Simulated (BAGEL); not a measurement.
# A workflow on C2H3BFNO (SMILES FC/N=C1/BO1)

Aim: a single-point energy (HF/def2-SV(P)), then the energy (CASPT2(2,2)/def2-SV(P)) of C2H3BFNO. 

The calculation is run with BAGEL 1.2.2.

2 further runs of the same task are left out: 2 set aside as unsound or not needed.

### Step 1. The structure to begin with

The species is C2H3BFNO (9 atoms), meant as a singlet with charge 0. SMILES: `FC/N=C1/BO1`. The shape is that of a PBE0-D4/def2-TZVP optimisation. This is one conformer, not always the lowest.

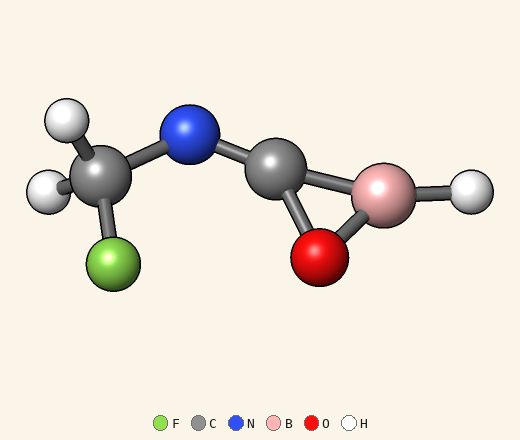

Viewed from a chosen angle; fluorine green, carbon grey, nitrogen blue, boron pink, oxygen red, hydrogen white.

### Step 2. A single-point energy at HF/def2-SV(P) (density fitting with svp-jkfit) (run 1)

Contents of input.json:

```json
{ "bagel": [

{
  "title": "molecule",
  "basis": "def2-sv_p_.json",
  "df_basis": "svp-jkfit",
  "geometry": [
    { "atom": "F", "xyz": [    -2.08398997,    -2.90337522,     0.60584620 ] },
    { "atom": "C", "xyz": [    -0.45013276,    -1.83284537,     2.32549697 ] },
    { "atom": "N", "xyz": [     0.90310011,     0.29347447,     1.43864850 ] },
    { "atom": "C", "xyz": [     0.75626840,     1.25307739,    -0.68011243 ] },
    { "atom": "B", "xyz": [     0.89459635,     2.70022966,    -3.05814379 ] },
    { "atom": "O", "xyz": [    -0.70165531,     0.70316709,    -2.96573618 ] },
    { "atom": "H", "xyz": [    -1.55921303,    -1.25836863,     3.97428301 ] },
    { "atom": "H", "xyz": [     0.91198183,    -3.28434400,     2.88750152 ] },
    { "atom": "H", "xyz": [     1.49647412,     4.24149029,    -4.55990914 ] }
  ]
},

{
  "title": "hf"
},

{
  "title": "print",
  "file": "orbitals.molden",
  "orbitals": true
}

]}
```

The basis set def2-SV(P) is read from a file made from the Basis Set Exchange's data (not shown).

On the command line:

```sh
$ BAGEL_NUM_THREADS=1 BAGEL input.json > input.out
```

Output:

```text
* using 1 threads per process

  ===============================================================
  ===============================================================

  *** Geometry ***

  { "atom" : "F", "xyz" : [     -2.083990,     -2.903375,      0.605846 ] },
  { "atom" : "C", "xyz" : [     -0.450133,     -1.832845,      2.325497 ] },
  { "atom" : "N", "xyz" : [      0.903100,      0.293474,      1.438648 ] },
  { "atom" : "C", "xyz" : [      0.756268,      1.253077,     -0.680112 ] },
  { "atom" : "B", "xyz" : [      0.894596,      2.700230,     -3.058144 ] },
  { "atom" : "O", "xyz" : [     -0.701655,      0.703167,     -2.965736 ] },
  { "atom" : "H", "xyz" : [     -1.559213,     -1.258369,      3.974283 ] },
  { "atom" : "H", "xyz" : [      0.911982,     -3.284344,      2.887502 ] },
  { "atom" : "H", "xyz" : [      1.496474,      4.241490,     -4.559909 ] },

  Number of auxiliary basis functions:      510

  Since a DF basis is specified, we compute 2- and 3-index integrals:
    o Being stored without compression. Storage requirement is 0.033 GB

  Number of basis functions:       90
  Number of electrons      :       44

    * METHOD: MOLECULE                             0.23

  *** RHF ***

  === Nuclear Repulsion ===
   209.7124321340

      * DIIS with orbital gradients will be used.

  === RHF iteration (def2-sv_p_.json) ===
      0       -330.35363751          0.01836082           0.07
      1       -330.49951668          0.01368010           0.06
      2       -330.59250457          0.00216798           0.06
      3       -330.59565570          0.00109534           0.06
      4       -330.59647411          0.00021078           0.06
      5       -330.59653741          0.00009689           0.06
      6       -330.59655504          0.00005648           0.06
      7       -330.59656118          0.00001634           0.06
      8       -330.59656166          0.00000825           0.06
      9       -330.59656174          0.00000384           0.06
     10       -330.59656175          0.00000210           0.06
     11       -330.59656175          0.00000059           0.07
     12       -330.59656175          0.00000028           0.06
     13       -330.59656175          0.00000015           0.06
     14       -330.59656175          0.00000006           0.06
     15       -330.59656175          0.00000004           0.06
     16       -330.59656175          0.00000002           0.06
     17       -330.59656175          0.00000001           0.06
    * SCF iteration converged.

    * Permanent dipole moment:
           (   -0.497471,    -0.549257,    -0.108691) a.u.

    * METHOD: HF                                   1.31

    * METHOD: PRINT                                0.01

  ===============================================================
```

Run time: 1.7 s. Hardware: 1 thread of Arm Neoverse V2, shared host.

### Step 3. A single-point energy at CASPT2(2,2)/def2-SV(P) (density fitting with svp-jkfit) (run 2)

Contents of calc.json:

```json
{ "bagel": [

{
  "title": "molecule",
  "basis": "def2-sv_p_.json",
  "df_basis": "svp-jkfit",
  "geometry": [
    { "atom": "F", "xyz": [    -2.08398997,    -2.90337522,     0.60584620 ] },
    { "atom": "C", "xyz": [    -0.45013276,    -1.83284537,     2.32549697 ] },
    { "atom": "N", "xyz": [     0.90310011,     0.29347447,     1.43864850 ] },
    { "atom": "C", "xyz": [     0.75626840,     1.25307739,    -0.68011243 ] },
    { "atom": "B", "xyz": [     0.89459635,     2.70022966,    -3.05814379 ] },
    { "atom": "O", "xyz": [    -0.70165531,     0.70316709,    -2.96573618 ] },
    { "atom": "H", "xyz": [    -1.55921303,    -1.25836863,     3.97428301 ] },
    { "atom": "H", "xyz": [     0.91198183,    -3.28434400,     2.88750152 ] },
    { "atom": "H", "xyz": [     1.49647412,     4.24149029,    -4.55990914 ] }
  ]
},

{
  "title": "hf"
},

{
  "title": "casscf",
  "nstate": 1,
  "nact": 2,
  "nclosed": 21,
  "active": [13, 28],
  "maxiter": 200,
  "natocc": true
},

{
  "title": "print",
  "file": "orbitals.molden",
  "orbitals": true
},

{
  "title": "smith",
  "method": "caspt2",
  "ms": true,
  "xms": true,
  "sssr": true,
  "shift": 0.1,
  "ncore": 6
}

]}
```

The basis set def2-SV(P) is read from a file made from the Basis Set Exchange's data (not shown).

On the command line:

```sh
$ BAGEL_NUM_THREADS=1 BAGEL calc.json > calc.out
```

Output:

```text
* using 1 threads per process

  ===============================================================
  ===============================================================

  *** Geometry ***

  { "atom" : "F", "xyz" : [     -2.083990,     -2.903375,      0.605846 ] },
  { "atom" : "C", "xyz" : [     -0.450133,     -1.832845,      2.325497 ] },
  { "atom" : "N", "xyz" : [      0.903100,      0.293474,      1.438648 ] },
  { "atom" : "C", "xyz" : [      0.756268,      1.253077,     -0.680112 ] },
  { "atom" : "B", "xyz" : [      0.894596,      2.700230,     -3.058144 ] },
  { "atom" : "O", "xyz" : [     -0.701655,      0.703167,     -2.965736 ] },
  { "atom" : "H", "xyz" : [     -1.559213,     -1.258369,      3.974283 ] },
  { "atom" : "H", "xyz" : [      0.911982,     -3.284344,      2.887502 ] },
  { "atom" : "H", "xyz" : [      1.496474,      4.241490,     -4.559909 ] },

  Number of auxiliary basis functions:      510

  Since a DF basis is specified, we compute 2- and 3-index integrals:
    o Being stored without compression. Storage requirement is 0.033 GB

  Number of basis functions:       90
  Number of electrons      :       44

    * METHOD: MOLECULE                             0.23

  *** RHF ***

  === Nuclear Repulsion ===
   209.7124321340

      * DIIS with orbital gradients will be used.

  === RHF iteration (def2-sv_p_.json) ===
      0       -330.35363751          0.01836082           0.06
      1       -330.49951668          0.01368010           0.06
      2       -330.59250457          0.00216798           0.06
      3       -330.59565570          0.00109534           0.06
      4       -330.59647411          0.00021078           0.06
      5       -330.59653741          0.00009689           0.06
      6       -330.59655504          0.00005648           0.06
      7       -330.59656118          0.00001634           0.06
      8       -330.59656166          0.00000825           0.06
      9       -330.59656174          0.00000384           0.06
     10       -330.59656175          0.00000210           0.06
     11       -330.59656175          0.00000059           0.06
     12       -330.59656175          0.00000028           0.06
     13       -330.59656175          0.00000015           0.06
     14       -330.59656175          0.00000006           0.06
     15       -330.59656175          0.00000004           0.06
     16       -330.59656175          0.00000002           0.06
     17       -330.59656175          0.00000001           0.06
    * SCF iteration converged.

    * Permanent dipole moment:
           (   -0.497471,    -0.549257,    -0.108691) a.u.

    * METHOD: HF                                   1.29

  ---------------------------
      CASSCF calculation
  ---------------------------

    ==== Active orbitals : =====
         Orbital 13
         Orbital 28
    ============================

    * nstate   :      1
    * nclosed  :     21
    * nact     :      2
    * nvirt    :     67
  === CASSCF iteration (def2-sv_p_.json) ===

    * Using the second-order algorithm

      0  0      -330.59681019     5.98e-05      0.02

      1  0      -330.59904610     2.79e-04      0.36

      2  0      -330.60468833     4.10e-04      0.38

      3  0      -330.60568557     6.89e-05      0.47

      4  0      -330.60569307     8.68e-06      0.45

      5  0      -330.60569312     1.41e-06      0.46

      6  0      -330.60569312     2.75e-07      0.46

      7  0      -330.60569312     5.80e-08      0.39

      8  0      -330.60569312     1.26e-08      0.34

      9  0      -330.60569312     2.75e-09      0.33

    * Second-order optimization converged. *

     guess   0:   closed 1.                   open ..

  === FCI iteration ===

      0  0      -330.59650057     6.21e-02      0.00
      1  0      -330.60566752     2.45e-03      0.00
      2  0 *    -330.60569312     5.45e-16      0.00

     * ci vector, state   0, <S^2> = 0.0000
       2.     0.9972715228
       .2    -0.0738207959

    * METHOD: CASSCF                               3.80

    * METHOD: PRINT                                0.01

  === SMITH program ===

    * freezing 6 orbitals

    * Approximate memory requirement for SMITH calulation per MPI process:
      o Storage requirement for T-amplitude, lambda, and residual is 0.02 GB
      o Storage requirement for MO integrals is 0.01 GB
    * Calculating and saving rdm4f

    * Zeroth order energy : state  0       -1.1803831995

    * CASPT2 iteration is performed using redundant basis

      ---- iteration ----

        0    -0.81335927     0.00301995      0.10
        1    -0.81420439     0.00042808      0.10
        2    -0.81422325     0.00005022      0.10
        3    -0.81422363     0.00001083      0.11
        4    -0.81422365     0.00000199      0.11
        5    -0.81422365     0.00000051      0.12

      -------------------

    * CASPT2 energy : state  0     -331.4433353730
        w/o shift correction       -331.4199167709
        reference weight              0.8102506291

    * METHOD: SMITH                                0.93

  ===============================================================
```

Wall time 6.6 s (1 thread of Arm Neoverse V2, shared host); peak memory 0.24 GiB.

### Step 4. Summary of results

| quantity | value |
| --- | --- |
| run 1, HF/def2-SV(P): total energy | -330.59656 Eh |
| run 1, HF/def2-SV(P): dipole moment | 1.90 D |
| run 1, HF/def2-SV(P): HOMO energy | -11.29 eV |
| run 1, HF/def2-SV(P): LUMO energy | 2.20 eV |
| run 1, HF/def2-SV(P): HOMO–LUMO gap | 13.50 eV |
| run 2, CASPT2(2,2)/def2-SV(P): total energy | -331.44334 Eh |
